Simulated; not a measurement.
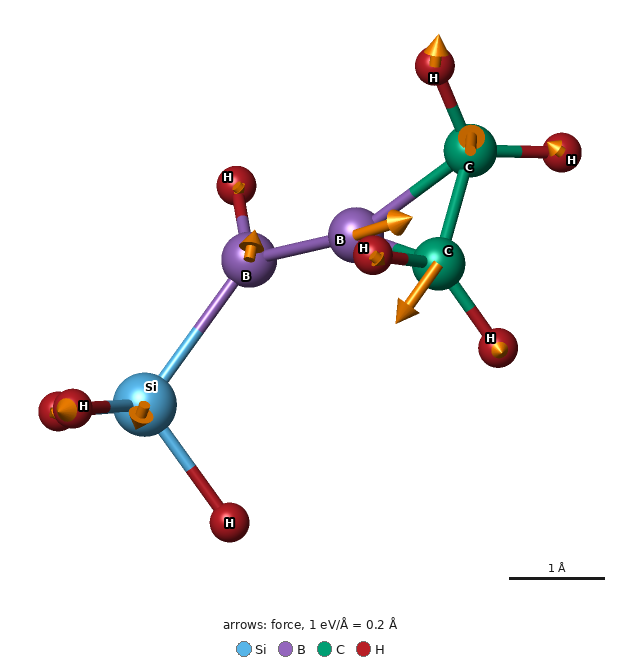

Starting geometry of C2H8B2Si (coarse preliminary run) with the computed forces as orange arrows. A ball-and-stick model, seen from a free direction.

The start comes from a force field.

Method: RKS PBE-D4/def2-SVP.

Input
```yaml
crystal:
  periodic: [false, false, false]
  atoms:
    - {symbol: Si, position_ang: [-2.356500, 0.138300, 0.582000]}
    - {symbol: B, position_ang: [-0.575400, 0.194900, 1.199100]}
    - {symbol: B, position_ang: [0.633200, -0.014800, 0.110100]}
    - {symbol: C, position_ang: [1.322600, -0.252100, -1.361800]}
    - {symbol: C, position_ang: [2.226300, -0.149300, -0.284400]}
    - {symbol: H, position_ang: [-2.693000, -1.097500, -0.061900]}
    - {symbol: H, position_ang: [-3.287900, 0.394300, 1.710200]}
    - {symbol: H, position_ang: [-2.551500, 1.276400, -0.421200]}
    - {symbol: H, position_ang: [-0.335100, 0.375800, 2.388500]}
    - {symbol: H, position_ang: [1.154100, 0.625500, -1.995000]}
    - {symbol: H, position_ang: [1.058800, -1.291800, -1.711400]}
    - {symbol: H, position_ang: [2.788100, 0.831600, -0.196400]}
    - {symbol: H, position_ang: [2.636900, -1.066100, 0.057000]}
basis:
  gaussian: {orbitals: def2-SVP}
hamiltonian: {xc: pbe, dispersion: d4}
relax: {f_tol: 0.03, max_steps: 200}
```

Command:
```bash
dft run in.yaml --threads 4 --pin off --events-out ev --progress --plain --max-ram 10444MiB
```

Question: Is this structure relaxed? If not, where do the atoms go?

Answer: It isn't relaxed: the largest force vector, on B3, is 4.05 eV/Å. The final displacements have little in common with the starting forces (cosine between the two patterns 0.02). H9 moves most after the best rigid fit: 1.92 Å. Largest moves by element: H 1.92 Å, B 0.96 Å, C 0.69 Å, Si 0.38 Å. Among the contacts that change: Si1–B2 1.886 → 2.033 Å, C4–C5 1.410 → 1.493 Å, Si1–H6 1.434 → 1.511 Å, B2–B3 1.640 → 1.576 Å. Among the angles between lasting bonds that change: B3–B2–H9 121.2° → 135.3°, Si1–B2–B3 118.3° → 106.4°, H12–C5–H13 122.1° → 114.0°. Among other motions, torsion angles change about Si1–B2 by about 60°. After 19 accepted moves (21 points after the start) the energy has fallen by 47.1 kcal/mol. Largest force component: 3.7 eV/Å at the start, 0.023 eV/Å at the end. The line search rejected the trial steps at points 11, 18 of the run, counted from 0.

Timing: the run behind this (13 atoms in its input) needed 26 s of wall time on 4 threads of Arm Neoverse V2. The host was shared, and the program was a development build.
